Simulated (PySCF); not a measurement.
# AlHCl2 (SMILES [H][Al]([Cl])[Cl]): FCI/STO-3G

Aim: the vertical singlet–triplet gap of AlHCl2 at FCI/STO-3G, from 2 runs. The job is set up through a Python script.

The calculation is run with PySCF 2.14.0.

## Step 1: Starting point

The species is AlHCl2 (4 atoms), meant as a singlet with charge 0. SMILES: `[H][Al]([Cl])[Cl]`. The shape comes from GFN2-xTB, which is rough for such elements, and wasn't checked as a minimum.

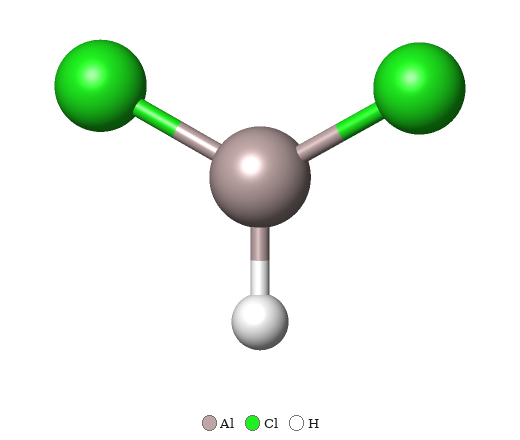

The structure, seen from a chosen angle (aluminium light grey, chlorine green, hydrogen white).

## Step 2: A single-point energy at FCI/STO-3G

The input, input.xyz:

```xyz
4

Al    -0.047750    -0.080660    -0.000420
Cl     1.971850    -0.182600     0.014280
Cl    -1.095680     1.649890    -0.015830
H     -0.828410    -1.386630     0.001980
```

The input, job.py:

```python
# AlCl2H
from pyscf import gto, mcscf
from pyscf import fci

mol = gto.M(
    atom='input.xyz',
    charge=0,
    max_memory=1860,
    basis='sto-3g',
    verbose=3,
)

myscf = mol.RHF()
myscf.conv_tol = 1e-10
myscf.kernel()
if not myscf.converged:
    myscf = myscf.newton().run(myscf.mo_coeff, myscf.mo_occ)

cas = mcscf.CASCI(myscf, myscf.mo_coeff.shape[-1] - 15, (mol.nelec[0] - 15, mol.nelec[1] - 15))  # full CI above the frozen core
cas.fcisolver = fci.direct_spin0.FCI(mol)  # even spin states alone
cas.kernel()
print('<S^2> = %.4f' % cas.fcisolver.spin_square(cas.ci, cas.ncas, cas.nelecas)[0])
energy = cas.e_tot
print('Final energy', energy)
```

Started as:

```console
$ OMP_NUM_THREADS=1 python job.py
```

What it wrote:

```text
converged SCF energy = -1148.93350292234
CASCI E = -1148.97645983318  E(CI) = -53.3226235369789  S^2 = 0.0000000
<S^2> = 0.0000
Final energy -1148.9764598331847
```

Run time: 7.5 s. Hardware: 1 thread of Arm Neoverse V1, shared host; peak memory 0.23 GiB.

## Step 3: The triplet, same level

The input, run.py:

```python
from pyscf import gto, scf, mcscf

mol = gto.M(
    atom='''
Al      -0.047750      -0.080660      -0.000420
Cl       1.971850      -0.182600       0.014280
Cl      -1.095680       1.649890      -0.015830
H       -0.828410      -1.386630       0.001980
''',
    basis='sto-3g',
    spin=2,
    verbose=4,
    max_memory=1860,
)

mf = scf.ROHF(mol)
mf.conv_tol = 1e-10
mf.kernel()
if not mf.converged:
    mf = mf.newton().run(mf.mo_coeff, mf.mo_occ)

cas = mcscf.CASCI(mf, mf.mo_coeff.shape[-1] - 15, (mol.nelec[0] - 15, mol.nelec[1] - 15))  # full CI above the frozen core
cas.fix_spin_(ss=2.0)
cas.kernel()
e_tot = cas.e_tot
print('E(%s) = %.9f' % ('FCI', e_tot))
```

Started as:

```console
$ OMP_NUM_THREADS=1 python run.py
```

What it wrote:

```text
PySCF version 2.14.0

[INPUT] num. atoms = 4
[INPUT] num. electrons = 48
[INPUT] charge = 0
[INPUT] spin (= nelec alpha-beta = 2S) = 2
[INPUT] symmetry False subgroup None
[INPUT] Mole.unit = angstrom
[INPUT] Symbol           X                Y                Z      unit          X                Y                Z       unit  Magmom
[INPUT]  1 Al    -0.047750000000  -0.080660000000  -0.000420000000 AA   -0.090234422448  -0.152425309207  -0.000793684972 Bohr   0.0
[INPUT]  2 Cl     1.971850000000  -0.182600000000   0.014280000000 AA    3.726256458724  -0.345063990346   0.026985289059 Bohr   0.0
[INPUT]  3 Cl    -1.095680000000   1.649890000000  -0.015830000000 AA   -2.070535120163   3.117840235659  -0.029914364552 Bohr   0.0
[INPUT]  4 H     -0.828410000000  -1.386630000000   0.001980000000 AA   -1.565468018851  -2.620350936106   0.003741657727 Bohr   0.0

nuclear repulsion = 168.858064491441
number of shells = 16
number of NR pGTOs = 84
number of NR cGTOs = 28
basis = sto-3g
ecp = {}

******** <class 'pyscf.scf.rohf.ROHF'> ********
method = ROHF
initial guess = minao
damping factor = 0
level_shift factor = 0
DIIS = <class 'pyscf.scf.diis.CDIIS'>
diis_start_cycle = 1
diis_space = 8
diis_damp = 0
SCF conv_tol = 1e-10
SCF conv_tol_grad = None
SCF max_cycles = 50
direct_scf = True
direct_scf_tol = 1e-13
num. doubly occ = 23  num. singly occ = 2
Set gradient conv threshold to 1e-05
init E= -1148.23156825486
  HOMO = 0.135786916400455  LUMO = 0.191902675461506  gap/eV = 1.52699
cycle= 1 E= -1148.52666042628  delta_E= -0.295  |g|= 0.224  |ddm|= 2.55
  HOMO = 0.151075172833471  LUMO = 0.25143838370157  gap/eV = 2.73102
cycle= 2 E= -1148.44468421408  delta_E= 0.082  |g|= 0.303  |ddm|= 1.65
  HOMO = 0.177579778466426  LUMO = 0.285967226924912  gap/eV = 2.94937
cycle= 3 E= -1148.55734586831  delta_E= -0.113  |g|= 0.0948  |ddm|= 1.57
  HOMO = 0.181160850020746  LUMO = 0.290562153642753  gap/eV = 2.97696
cycle= 4 E= -1148.56666096681  delta_E= -0.00932  |g|= 0.0577  |ddm|= 0.272
  HOMO = 0.178033436625498  LUMO = 0.285889319390503  gap/eV = 2.93491
cycle= 5 E= -1148.57055226623  delta_E= -0.00389  |g|= 0.0383  |ddm|= 0.21
  HOMO = 0.175450636273945  LUMO = 0.282572489736906  gap/eV = 2.91493
cycle= 6 E= -1148.57287040341  delta_E= -0.00232  |g|= 0.0246  |ddm|= 0.201
  HOMO = 0.173367910095117  LUMO = 0.279420691777367  gap/eV = 2.88584
cycle= 7 E= -1148.57428663182  delta_E= -0.00142  |g|= 0.0106  |ddm|= 0.197
  HOMO = 0.175655040894501  LUMO = 0.277471041577865  gap/eV = 2.77055
cycle= 8 E= -1148.57454353169  delta_E= -0.000257  |g|= 0.00644  |ddm|= 0.112
  HOMO = 0.176819757804322  LUMO = 0.277123259656568  gap/eV = 2.72940
cycle= 9 E= -1148.57468375545  delta_E= -0.00014  |g|= 0.00291  |ddm|= 0.0493
  HOMO = 0.177086774831794  LUMO = 0.276902154976409  gap/eV = 2.71611
cycle= 10 E= -1148.57473723419  delta_E= -5.35e-05  |g|= 0.00269  |ddm|= 0.0384
  HOMO = 0.177184183960327  LUMO = 0.2771577118046  gap/eV = 2.72042
cycle= 11 E= -1148.57467340919  delta_E= 6.38e-05  |g|= 0.00254  |ddm|= 0.0496
  HOMO = 0.176654620442728  LUMO = 0.277604459462071  gap/eV = 2.74699
cycle= 12 E= -1148.57462321701  delta_E= 5.02e-05  |g|= 0.00174  |ddm|= 0.0724
  HOMO = 0.176161788030393  LUMO = 0.277203593681942  gap/eV = 2.74949
cycle= 13 E= -1148.57461116911  delta_E= 1.2e-05  |g|= 0.000865  |ddm|= 0.0492
  HOMO = 0.176322500553643  LUMO = 0.276967875907465  gap/eV = 2.73870
cycle= 14 E= -1148.57460747082  delta_E= 3.7e-06  |g|= 0.000462  |ddm|= 0.0325
  HOMO = 0.176473727873953  LUMO = 0.276846481521207  gap/eV = 2.73128
cycle= 15 E= -1148.5746076772  delta_E= -2.06e-07  |g|= 0.000321  |ddm|= 0.00379
  HOMO = 0.176592784703404  LUMO = 0.276738691813307  gap/eV = 2.72511
cycle= 16 E= -1148.5746078706  delta_E= -1.93e-07  |g|= 0.000108  |ddm|= 0.00215
  HOMO = 0.176580216896528  LUMO = 0.276704701455181  gap/eV = 2.72453
cycle= 17 E= -1148.57460786724  delta_E= 3.36e-09  |g|= 3.98e-05  |ddm|= 0.00247
  HOMO = 0.176556905623389  LUMO = 0.276720621784103  gap/eV = 2.72559
cycle= 18 E= -1148.57460786816  delta_E= -9.15e-10  |g|= 3.68e-05  |ddm|= 0.000358
  HOMO = 0.176559260584741  LUMO = 0.276722828833381  gap/eV = 2.72559
cycle= 19 E= -1148.57460787067  delta_E= -2.52e-09  |g|= 5.18e-06  |ddm|= 0.000409
  HOMO = 0.176558890029139  LUMO = 0.276723916042026  gap/eV = 2.72563
cycle= 20 E= -1148.57460787071  delta_E= -3.87e-11  |g|= 5.78e-06  |ddm|= 6.36e-05
  HOMO = 0.176557878609703  LUMO = 0.276723800657222  gap/eV = 2.72565
Extra cycle  E= -1148.57460787058  delta_E= 1.33e-10  |g|= 1.06e-05  |ddm|= 8.79e-05
converged SCF energy = -1148.57460787058

******** <class 'pyscf.mcscf.casci.CASCI'> ********
CAS (10e+8e, 13o), ncore = 15, nvir = 0
natorb = False
canonicalization = True
sorting_mo_energy = False
******** <class 'pyscf.fci.addons.SpinPenaltyFCISolver'> ********
max. cycles = 200
conv_tol = 1e-08
davidson only = True
linear dependence = 1e-12
level shift = 0.001
max iter space = 12
nroots = 1
pspace_size = 400
spin = None
Density matrix diagonal elements [1.99706379 1.99793835 1.95200887 1.97323896 1.88968566 1.99486259
 1.99844525 1.98965293 1.11287063 0.06167306 1.00436381 0.01463712
 0.01355897]
CASCI converged
CASCI E = -1148.64598623485  E(CI) = -52.9959628676027  S^2 = 2.0000000
E(FCI) = -1148.645986235
```

It took 14 s on 1 thread of Arm Neoverse V1, shared host; peak memory 0.2 GiB.

## Step 4: Results

At FCI/STO-3G, 15 core orbitals frozen:

| quantity | value |
| --- | --- |
| singlet: total energy | -1148.97646 Eh |
| singlet: dipole moment (Hartree–Fock density) | 2.05 D |
| singlet: HOMO energy (Hartree–Fock orbitals) | -10.33 eV |
| singlet: LUMO energy (Hartree–Fock orbitals) | 7.08 eV |
| singlet: HOMO–LUMO gap (Hartree–Fock orbitals) | 17.41 eV |
| singlet: correlation energy (15 core orbitals frozen) | -43.0 mEh |
| triplet: total energy | -1148.64599 Eh |
| triplet: dipole moment (Hartree–Fock density) | 4.51 D |
| triplet: correlation energy (15 core orbitals frozen) | -71.4 mEh |
| vertical energy of the triplet above the singlet | 8.993 eV |

**Reading.** At this shape the triplet lies 8.99 eV (207 kcal/mol) above the singlet. In a minimal basis such a difference can be off by several eV, whatever the method.
